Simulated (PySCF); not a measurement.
Frequency calculation, with input and output: ZrFOH

The run: frequency calculation of ZrFOH. Method and program: UKS-based PBE0, Zr def2-TZVP with ECP28, F def2-TZVP, O def2-TZVP, H def2-TZVP; non-relativistic Hamiltonian with a scalar-relativistic core potential; density fitting (PySCF 2.14.0).

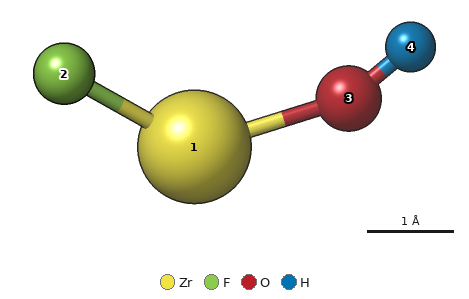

**Figure 1.** The structure (ball-and-stick view, seen at a tilt; atoms are numbered from 1 in the order of the input). Sticks mark near contacts. Bond lengths as drawn: F–Zr 1.91 Å, H–O 0.95 Å and O–Zr 1.90 Å.

**Input**
```python
from pyscf import gto, scf, dft
mol = gto.M(atom='''
Zr    -0.244285     0.000700    -0.012094
F      0.656269    -0.002306     1.669055
O      0.430700    -0.000763    -1.791986
H      1.115751    -0.002544    -2.456952''',
    basis={'Zr': 'def2-TZVP', 'F': 'def2-TZVP', 'O': 'def2-TZVP', 'H': 'def2-TZVP'},
    ecp={'Zr': 'def2-TZVP'},
    charge=0, spin=0)
mf = dft.UKS(mol, xc='PBE0')
mf.grids.atom_grid = (75, 302)
aux = {'Zr': 'def2-universal-JKFIT', 'F': 'def2-universal-JKFIT', 'O': 'def2-universal-JKFIT', 'H': 'def2-universal-JKFIT'}
mf = mf.density_fit(auxbasis=aux)
mf.conv_tol = 1e-09
mf.diis_space = 10
mf.max_cycle = 60
mf.verbose = 4
mf.kernel()
```

The script is an equivalent of the set-up of the self-consistent field. The run itself was carried out by a driver, which started from the orbitals of the step before it where there was one and computed the further properties.

Hardware: 4 threads of Arm Neoverse V1, 24 GiB of memory available, shared host.

Launch command:
```bash
OMP_NUM_THREADS=4 python axn.py task.json out
```

**Log**
```
init E= -222.680688207512
  alpha nocc = 15  HOMO = -0.184688016949387  LUMO = -0.070753603676642
  beta  nocc = 15  HOMO = -0.184687508052431  LUMO = -0.070753603676642
  HOMO = -0.184687508052  LUMO = -0.0707536036766  gap/eV = 3.10030
cycle= 1 E= -222.680688207502  delta_E= 9.49e-12  |g|= 7.79e-06  |ddm|= 8.92e-06
  alpha nocc = 15  HOMO = -0.184689136987902  LUMO = -0.0707548985423502
  beta  nocc = 15  HOMO = -0.18468863572069  LUMO = -0.0707548985423502
  HOMO = -0.184688635721  LUMO = -0.0707548985424  gap/eV = 3.10029
Extra cycle  E= -222.680688207437  delta_E= 6.52e-11  |g|= 1.56e-05  |ddm|= 1.31e-05
converged SCF energy = -222.680688207437  <S^2> = 0.86347912  2S+1 = 2.1104304
```

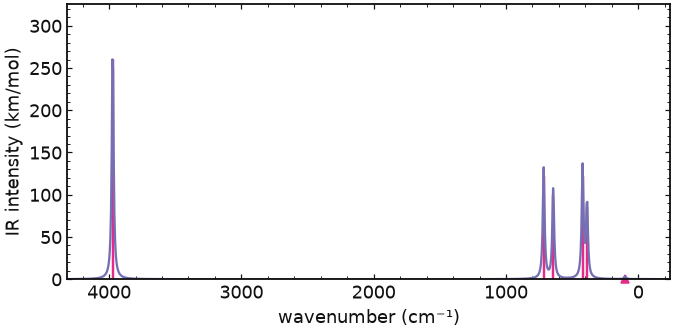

**Figure 2.** Harmonic infrared spectrum, unscaled: sticks (degenerate modes added up, dark ones marked on the axis) with a Lorentzian envelope of 16 cm⁻¹ full width, scaled to the tallest stick. 6 modes from 99 to 3973 cm⁻¹, none imaginary. The strongest line is at 3973 cm⁻¹ (260 km/mol). All modes, in cm⁻¹ (km/mol): 99 (3.0), 388 (85), 421 (122), 643 (100), 715 (122), 3973 (260).

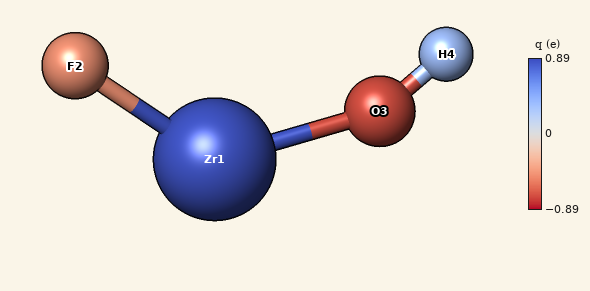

**Figure 3.** Mulliken charges, as the colour of each atom (ball-and-stick view, seen at a tilt; atoms are numbered from 1 in the order of the input). By element: Zr +0.85, F −0.47, O −0.72 and H +0.34 e.

**Key numbers**

| quantity | value |
| --- | --- |
| outcome | converged |
| total energy | −222.680688 hartree |
| ⟨S²⟩ | 0.863 |
| HOMO | −5.03 eV |
| LUMO | −1.93 eV |
| zero-point energy | 0.014213 hartree |
| dipole moment | 1.91 D |
| wavenumbers, lowest and highest | 99 and 3973 cm⁻¹ |
| wall time | 86 s (CPU time 4.7 min) |
| peak memory | 1.4 GiB |

**Remarks**

Checks after the run noted: the SCF density has lower symmetry than the nuclear frame; spin contamination. ⟨S²⟩ is 0.86 against 0.00 for a pure state: the solution is spin-contaminated.
